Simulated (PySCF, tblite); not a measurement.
**C₅H₁₀FPSi₂: geometry, infrared bands and NMR shifts**

Wanted: the infrared bands and NMR shifts of C₅H₁₀FPSi₂ (`C#C[C@@H]1C[C@H]1[SiH2]P[SiH2]F`), by calculation.

Programs: tblite 0.8.0 and PySCF 2.14.0, with density-fitted response routines of our own. Each step states its level of theory. These are calculated values for one molecule in the gas phase, unless marked as measured. Atoms are numbered from 0 throughout.

## (1) Starting geometry

19 atoms, charge 0, multiplicity 1; geometry from: force field or distance geometry start.

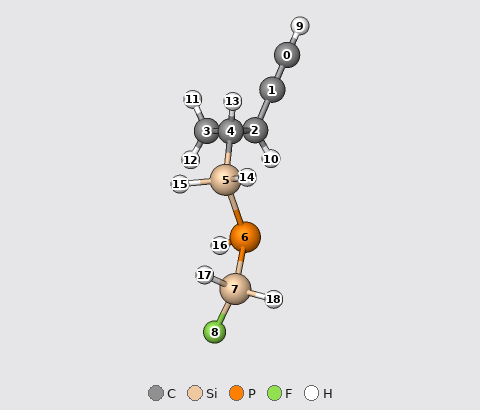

The starting geometry (carbon grey, silicon light orange, phosphorus orange, fluorine green, hydrogen white), atoms numbered.

## (2) Geometry optimisation with GFN2-xTB

The job: settings as JSON, then the geometry in Å.

```
{"job": {"kind": "relax", "xc": "GFN2-xTB", "basis": "xTB"}, "charge": 0, "multiplicity": 1}
C      4.317100    -1.416400     0.028900
C      3.143000    -1.090500    -0.192800
C      1.755300    -0.702700    -0.413600
C      1.618700     0.761200    -0.862400
C      1.185200     0.328200     0.536400
Si    -0.629600     0.443100     0.879600
P     -1.894300    -0.707100    -0.475300
Si    -3.976600    -0.369800     0.186300
F     -5.024000    -0.146400    -1.126500
H      5.307000    -1.707000     0.211800
H      1.102700    -1.430900    -0.925600
H      2.590900     1.316300    -0.849700
H      0.839600     1.022700    -1.593900
H      1.859400     0.563200     1.385600
H     -0.970400     0.085900     2.258800
H     -0.989300     1.880000     0.715700
H     -1.776600    -0.247100    -1.839400
H     -4.015100     0.872500     0.984400
H     -4.452800    -1.430700     1.084300
```

On the command line:

```bash
$ OMP_NUM_THREADS=1 python probes_run.py task.json out
```

This one command runs all jobs of the session in turn.

Log:

```text
step      E/eV     max force
  0    -719.93943    4.112
  1    -719.93942    9.820
  2    -720.36581    0.892
  3    -720.43355    0.764
  4    -720.52782    0.638
  5    -720.56406    0.510
  6    -720.60515    0.416
  7    -720.62609    0.395
  8    -720.64340    0.245
  9    -720.65363    0.216
 10    -720.66206    0.208
 11    -720.66911    0.213
 12    -720.67483    0.173
 13    -720.67915    0.157
 14    -720.68309    0.137
 15    -720.68700    0.177
 16    -720.69095    0.241
 17    -720.69443    0.217
 18    -720.69698    0.131
 19    -720.69877    0.098
 20    -720.70042    0.102
 21    -720.70248    0.159
 22    -720.70511    0.179
 23    -720.70783    0.133
 24    -720.70998    0.105
 25    -720.71140    0.064
 26    -720.71247    0.088
 27    -720.71362    0.092
 28    -720.71508    0.102
 29    -720.71700    0.131
 30    -720.71948    0.135
 31    -720.72223    0.128
 32    -720.72463    0.105
 33    -720.72649    0.095
 34    -720.72829    0.101
 35    -720.73068    0.125
 36    -720.73380    0.153
 37    -720.73702    0.131
 38    -720.73956    0.129
 39    -720.74143    0.108
 40    -720.74311    0.102
 41    -720.74466    0.120
 42    -720.74565    0.085
 43    -720.74618    0.046
 44    -720.74661    0.049
 45    -720.74708    0.067
 46    -720.74748    0.061
 47    -720.74774    0.036
 48    -720.74791    0.031
 49    -720.74810    0.045
 50    -720.74835    0.054
 51    -720.74858    0.041
 52    -720.74872    0.032
 53    -720.74882    0.031
 54    -720.74895    0.034
 55    -720.74916    0.050
 56    -720.74947    0.053
 57    -720.74980    0.041
 58    -720.75006    0.038
 59    -720.75028    0.036
 60    -720.75053    0.049
 61    -720.75083    0.056
 62    -720.75114    0.052
 63    -720.75147    0.043
 64    -720.75184    0.049
 65    -720.75226    0.061
 66    -720.75268    0.053
 67    -720.75307    0.058
 68    -720.75346    0.058
 69    -720.75391    0.055
 70    -720.75440    0.056
 71    -720.75485    0.057
 72    -720.75519    0.051
 73    -720.75543    0.038
 74    -720.75564    0.027
 75    -720.75582    0.029
 76    -720.75595    0.025
 77    -720.75607    0.026
 78    -720.75623    0.032
 79    -720.75645    0.039
 80    -720.75670    0.043
 81    -720.75689    0.027
 82    -720.75703    0.025
 83    -720.75717    0.027
 84    -720.75741    0.041
 85    -720.75776    0.048
 86    -720.75815    0.049
 87    -720.75844    0.045
 88    -720.75863    0.039
 89    -720.75881    0.040
 90    -720.75905    0.044
 91    -720.75939    0.061
 92    -720.75976    0.064
 93    -720.76006    0.042
 94    -720.76026    0.034
 95    -720.76043    0.026
 96    -720.76063    0.036
 97    -720.76086    0.037
 98    -720.76110    0.041
 99    -720.76128    0.027
100    -720.76139    0.038
101    -720.76149    0.024
102    -720.76163    0.030
103    -720.76193    0.045
104    -720.76224    0.084
105    -720.76276    0.096
106    -720.76336    0.114
107    -720.76396    0.077
108    -720.76443    0.033
109    -720.76471    0.044
110    -720.76529    0.063
111    -720.76595    0.065
112    -720.76639    0.100
113    -720.76659    0.076
114    -720.76724    0.029
115    -720.76740    0.028
116    -720.76757    0.026
117    -720.76762    0.021
118    -720.76771    0.019
119    -720.76778    0.025
120    -720.76785    0.026
121    -720.76792    0.016
122    -720.76797    0.013
123    -720.76800    0.013
124    -720.76802    0.010
```

Step by step: (not every step is listed)

```
step  energy from step 0 (eV)  largest force (eV/Å)
   0                   0.0000                4.1122
   1                   0.0000                9.8200
   2                  -0.4264                0.8919
   3                  -0.4941                0.7640
   4                  -0.5884                0.6375
   5                  -0.6246                0.5101
   6                  -0.6657                0.4160
   7                  -0.6867                0.3951
   8                  -0.7040                0.2455
  19                  -0.7593                0.0979
  30                  -0.7800                0.1354
  41                  -0.8052                0.1203
  52                  -0.8093                0.0316
  63                  -0.8120                0.0432
  74                  -0.8162                0.0274
  85                  -0.8183                0.0476
  96                  -0.8212                0.0360
 107                  -0.8245                0.0771
 118                  -0.8283                0.0189
 119                  -0.8284                0.0254
 120                  -0.8284                0.0257
 121                  -0.8285                0.0163
 122                  -0.8285                0.0132
 123                  -0.8286                0.0135
 124                  -0.8286                0.0103
```

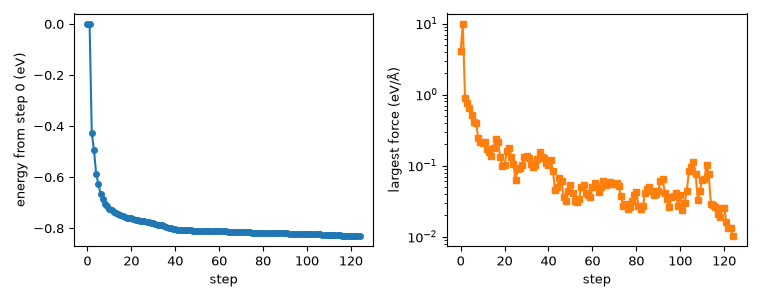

Energy and largest force along the relaxation.

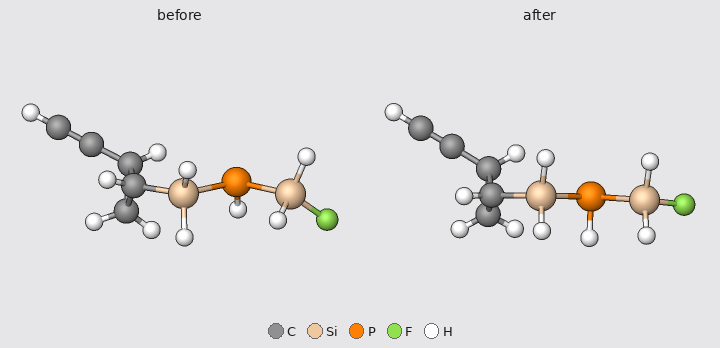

Before and after, at one scale.

Close pairs (by a distance rule), those that changed most:

| bond | before (Å) | after (Å) | change (Å) |
| --- | --- | --- | --- |
| Si7–F8 | 1.694 | 1.608 | -0.086 |
| P6–H16 | 1.444 | 1.383 | -0.062 |
| Si5–P6 | 2.181 | 2.239 | +0.057 |
| C0–C1 | 1.238 | 1.198 | -0.040 |
| C3–H11 | 1.120 | 1.081 | -0.039 |
| C2–C3 | 1.537 | 1.499 | -0.038 |
| C4–Si5 | 1.851 | 1.883 | +0.033 |
| C1–C2 | 1.458 | 1.426 | -0.032 |

The next job starts from the end point, and lists it.

## (3) Infrared spectrum with GFN2-xTB

The job: settings as JSON, then the geometry in Å.

```
{"job": {"kind": "ir", "xc": "GFN2-xTB", "basis": "xTB"}, "charge": 0, "multiplicity": 1}
C      4.177251    -1.510173     0.160882
C      3.062088    -1.146884    -0.085617
C      1.745739    -0.678535    -0.369661
C      1.559060     0.666888    -1.003371
C      1.186254     0.477011     0.437682
Si    -0.616241     0.412299     0.979091
P     -1.770125    -0.428325    -0.745299
Si    -3.821207    -0.314573     0.105973
F     -4.832892    -0.773625    -1.056795
H      5.149749    -1.843701     0.367419
H      1.048980    -1.458567    -0.661651
H      2.439746     1.250138    -1.230812
H      0.765511     0.763032    -1.731863
H      1.878970     0.906904     1.152066
H     -0.776101    -0.517185     2.102772
H     -1.060973     1.749775     1.394051
H     -1.862978     0.754708    -1.454853
H     -4.297164     1.013994     0.468962
H     -3.985468    -1.298767     1.163563
```

Log:

```text
mode    cm-1     km/mol
  1      20.4      0.25
  2      24.5      3.24
  3      37.1      0.14
  4      62.0      0.76
  5     107.3      0.09
  6     108.5      0.16
  7     150.2      0.54
  8     178.8      5.86
  9     232.9      0.25
 10     312.0      1.23
 11     409.7     37.19
 12     420.6     55.23
 13     428.1      5.37
 14     457.3      0.90
 15     484.5     35.47
 16     506.4     31.21
 17     557.0     13.24
 18     578.7     53.87
 19     622.3    159.96
 20     647.9    149.23
 21     661.7     13.48
 22     670.9    126.09
 23     701.2    312.24
 24     733.2    103.01
 25     743.7     97.67
 26     762.6     73.41
 27     775.2    414.69
 28     822.3    240.11
 29     835.4      4.83
 30     903.8      8.52
 31     939.7     10.79
 32     992.6     31.39
 33    1047.4     23.92
 34    1066.0      3.98
 35    1084.1      0.87
 36    1110.3      3.86
 37    1225.0      1.46
 38    1243.0     13.69
 39    1381.8      6.31
 40    1458.8      0.51
 41    2197.1    253.97
 42    2223.5    163.72
 43    2282.1     24.35
 44    2294.1    213.15
 45    2311.3     82.05
 46    2335.4    330.20
 47    3004.7     20.62
 48    3035.6     24.58
 49    3065.0     28.94
 50    3088.1     40.60
 51    3399.7      4.93
```

Which atoms move in the most intense modes:

| cm⁻¹ | km/mol | atoms |
| --- | --- | --- |
| 622 | 160.0 | H9 26 %, H15 23 %, H14 21 % |
| 701 | 312.2 | H17 40 %, H18 34 % |
| 775 | 414.7 | H14 39 %, H15 38 % |
| 822 | 240.1 | F8 58 %, Si7 41 % |
| 2197 | 254.0 | H15 96 % |
| 2224 | 163.7 | H14 95 % |
| 2294 | 213.2 | H17 90 % |
| 2335 | 330.2 | H18 72 %, H16 24 % |

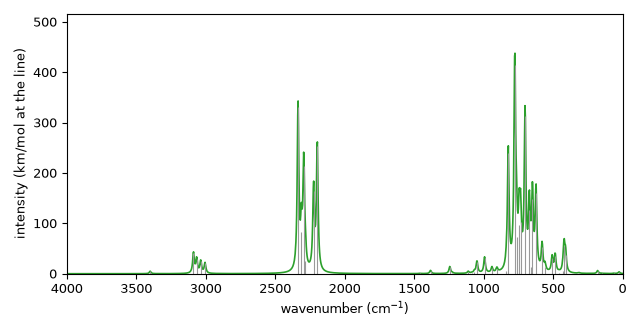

The infrared spectrum from these modes, unscaled. Lines are broadened to a width of 14 cm⁻¹ (Lorentzian).

## (4) Shielding tensors: PBE0/pcSseg-1

Same as in step 3 but for these lines:

```diff
@@ -1,2 +1,2 @@
-{"job": {"kind": "ir", "xc": "GFN2-xTB", "basis": "xTB"}, "charge": 0, "multiplicity": 1}
+{"job": {"kind": "nmr", "xc": "PBE0", "basis": "pcSseg-1"}, "charge": 0, "multiplicity": 1}
 C      4.177251    -1.510173     0.160882
```

Method: GIAO PBE0/pcSseg-1 NMR shielding, non-relativistic, gas phase.

Log:

```text
coarse grid: 17592 points
cycle   1  E = -1215.7809734835  dE =  1.077e+00  |g| = 6.448e-01  |ddm| = 4.202e+00
cycle   2  E = -1215.7226203401  dE =  5.835e-02  |g| = 9.144e-01  |ddm| = 1.378e+00
cycle   3  E = -1215.8626024350  dE = -1.400e-01  |g| = 9.533e-02  |ddm| = 7.687e-01
cycle   4  E = -1215.8642170340  dE = -1.615e-03  |g| = 2.721e-02  |ddm| = 1.083e-01
cycle   5  E = -1215.8643842248  dE = -1.672e-04  |g| = 5.738e-03  |ddm| = 3.645e-02
cycle   6  E = -1215.8643904941  dE = -6.269e-06  |g| = 3.136e-03  |ddm| = 9.658e-03
final grid: 157144 points
cycle   7  E = -1215.9236333277  dE = -3.652e-05  |g| = 8.888e-03  |ddm| = 5.062e-02
cycle   8  E = -1215.9236139511  dE =  1.938e-05  |g| = 1.264e-02  |ddm| = 1.990e-02
cycle   9  E = -1215.9236518668  dE = -3.792e-05  |g| = 2.158e-03  |ddm| = 1.145e-02
cycle  10  E = -1215.9236529975  dE = -1.131e-06  |g| = 4.600e-04  |ddm| = 1.987e-03
cycle  11  E = -1215.9236530469  dE = -4.937e-08  |g| = 1.345e-04  |ddm| = 5.832e-04
cycle  12  E = -1215.9236530517  dE = -4.847e-09  |g| = 2.841e-05  |ddm| = 1.739e-04
cycle  13  E = -1215.9236530519  dE = -1.746e-10  |g| = 7.507e-06  |ddm| = 3.935e-05
converged SCF energy = -1215.9236530519

GIAO shielding tensors (ppm)
atom      isotropic    diamagn.    paramagn.     s11        s22        s33       span
  0 C      115.760     257.227    -141.467     39.053     46.190    262.038    222.984
  1 C       95.491     250.516    -155.025     -7.742     -2.146    296.361    304.102
  2 C      182.019     255.753     -73.734    152.442    169.108    224.507     72.065
  3 C      171.928     252.230     -80.302    142.350    170.715    202.719     60.370
  4 C      181.642     253.878     -72.236    143.359    184.202    217.366     74.007
  5 Si     401.350     881.452    -480.103    357.335    404.132    442.582     85.247
  6 P      629.977     970.473    -340.495    554.532    624.049    711.351    156.818
  7 Si     330.619     875.142    -544.523    243.009    335.619    413.229    170.220
  8 F      396.506     461.218     -64.712    355.026    402.463    432.030     77.004
  9 H       30.498      33.756      -3.258     24.714     24.981     41.799     17.085
 10 H       30.134      30.459      -0.325     20.844     30.478     39.080     18.236
 11 H       30.652      30.981      -0.329     24.728     27.073     40.156     15.428
 12 H       31.149      32.211      -1.062     23.637     30.378     39.433     15.796
 13 H       31.418      31.807      -0.389     24.119     28.686     41.449     17.330
 14 H       27.356      30.436      -3.080     23.043     26.182     32.842      9.799
 15 H       27.056      30.264      -3.208     22.423     25.652     33.094     10.670
 16 H       31.140      31.735      -0.595     24.239     29.770     39.409     15.170
 17 H       25.824      27.395      -1.571     21.220     25.576     30.678      9.458
 18 H       26.185      28.088      -1.903     21.804     25.712     31.039      9.235
```

It took 92 s on 1 thread of Arm Neoverse N1, shared host; peak memory 0.95 GiB.

Shifts follow as δ = σ(reference) − σ, with reference shieldings (ppm) from runs at the same level and on the same kind of geometry: 1H TMS 31.72, 13C TMS 186.9, 29Si TMS 349.2, 19F CFCl3 170.9, 31P H3PO4 318.4. The references are single molecules in the gas phase, so shifts against H2O, NH3, PH3, H3PO4 or CFCl3 are not on the usual liquid scales and can be off by tens of ppm.

```csv
atoms,environment,σ (ppm),δ (ppm),δ scaled to CDCl3
C1,alkyne carbon,95.5,91.4,87.3
C0,terminal alkyne carbon,115.8,71.2,67.5
C3,three-membered-ring carbon,171.9,15.0,12.7
C4,three-membered-ring carbon,181.6,5.3,3.2
C2,three-membered-ring carbon,182.0,4.9,2.9
H17,"hydrogen on a silicon bonded to F, P",25.82,5.89,–
H18,"hydrogen on a silicon bonded to F, P",26.18,5.53,–
H15,"hydrogen on a silicon bonded to C, P",27.06,4.66,–
H14,"hydrogen on a silicon bonded to C, P",27.36,4.36,–
H10,hydrogen on a three-membered-ring carbon,30.13,1.58,1.60
H9,hydrogen on a terminal alkyne carbon,30.50,1.22,1.25
H11,hydrogen on a three-membered-ring carbon,30.65,1.06,1.11
H16,hydrogen on a phosphorus bonded to 2 Si,31.14,0.58,–
H12,hydrogen on a three-membered-ring carbon,31.15,0.57,0.64
H13,hydrogen on a three-membered-ring carbon,31.42,0.30,0.39
Si7,"silicon bonded to F, P, 2 H",330.6,18.5,–
Si5,"silicon bonded to C, P, 2 H",401.3,-52.2,–
P6,"phosphorus bonded to 2 Si, H",630.0,-311.6,–
F8,fluorine bonded to Si,396.5,-225.6,–
```

The scaled column applies a straight-line fit of computed shieldings to shifts measured in CDCl3, and one for carbons that bear F (root-mean-square error 0.16 ppm for H, 1.9 ppm for C).

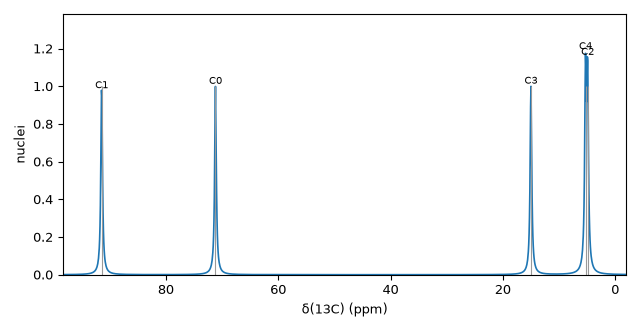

13C lines at the computed shifts, without couplings. Lines are broadened to a width of 0.35 ppm (Lorentzian).

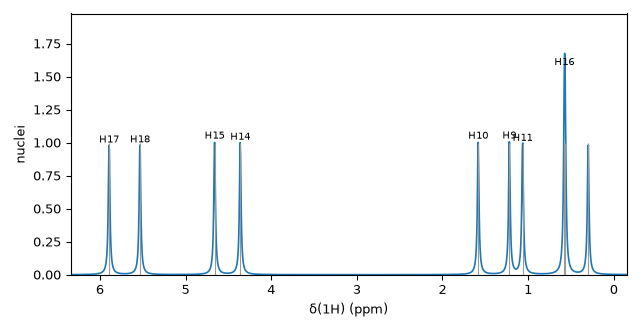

1H lines at the computed shifts, without couplings. Lines are broadened to a width of 0.02 ppm (Lorentzian).

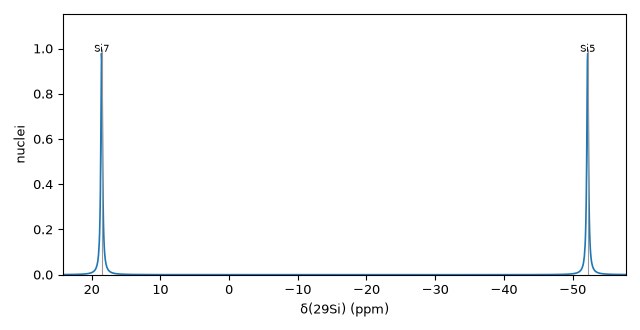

29Si lines at the computed shifts, without couplings. Lines are broadened to a width of 0.28 ppm (Lorentzian).

Charges from the same density, by scheme (e):

```csv
atoms,Mulliken,IAO,Hirshfeld,ESP fit
C0,-0.37,-0.26,-0.13,-0.44
C1,0.32,-0.02,-0.04,-0.04
C2,-0.29,-0.14,-0.03,0.09
C3,-0.12,-0.26,-0.08,-0.40
C4,-0.46,-0.40,-0.12,-0.21
Si5,0.49,0.58,0.29,0.30
P6,-0.44,-0.25,-0.05,-0.40
Si7,0.80,0.93,0.37,0.70
F8,-0.43,-0.54,-0.21,-0.31
```

Mulliken charges:

C0 -0.37; C1 0.32; C2 -0.29; C3 -0.12; C4 -0.46; Si5 0.49; P6 -0.44; Si7 0.80; F8 -0.43; H9 0.04; H10 0.18; H11 0.14; H12 0.14; H13 0.16; H14 -0.03; H15 -0.05; H16 0.09; H17 -0.09; H18 -0.09

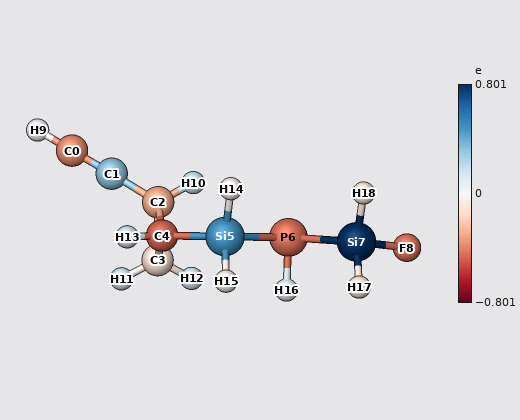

Mulliken charges, as colours on the atoms.

Mayer bond orders: C0–C1 2.44, C1–C2 1.12, C2–C3 0.92, C3–C4 0.96, C4–Si5 0.87, Si5–P6 0.95, P6–Si7 0.94, Si7–F8 0.91, C4–C2 0.90.

Ring of atoms C2, C3, C4: NICS(0) -45.8, NICS(1) -9.2, NICS(1)zz -26.2 ppm (means of both faces; NICS(1) differs between them: -10.5 and -7.9).

The two faces differ (NICS(1)zz -29.8 and -22.5 ppm).

In rings of three or four atoms NICS is ruled by the nearby σ bonds, so it says little on aromaticity.

## (5) Results

| quantity | value |
| --- | --- |
| strongest single infrared mode (GFN2-xTB) | 775 cm⁻¹, 415 km/mol |
| zero-point energy (GFN2-xTB) | 78.3 kcal/mol |
| 13C shifts against TMS (PBE0/pcSseg-1) | 91.4, 71.2, 15.0, 5.3, 4.9 ppm |
| 1H shifts against TMS (PBE0/pcSseg-1) | 5.89, 5.53, 4.66, 4.36, 1.58, 1.22, 1.06, 0.58, 0.57, 0.30 ppm |
| 29Si shifts against TMS (PBE0/pcSseg-1) | 18.5, -52.2 ppm |
| 31P shifts against H3PO4 (PBE0/pcSseg-1) | -311.6 ppm |
| 19F shifts against CFCl3 (PBE0/pcSseg-1) | -225.6 ppm |

Over 124 steps the energy fell by 0.829 eV; of the close pairs, Si7–F8 changed most, 1.694 to 1.608 Å. No mode is imaginary among the 51: a minimum at this level. The strongest single mode, at 775 cm⁻¹, moves mainly H14 and H15. Unscaled tight-binding wavenumbers are off by several per cent, some by more. Its intensities can rank the bands wrongly. At PBE0/pcSseg-1: The widest tensor belongs to C1: span 304 ppm, with a paramagnetic part of -155 ppm.
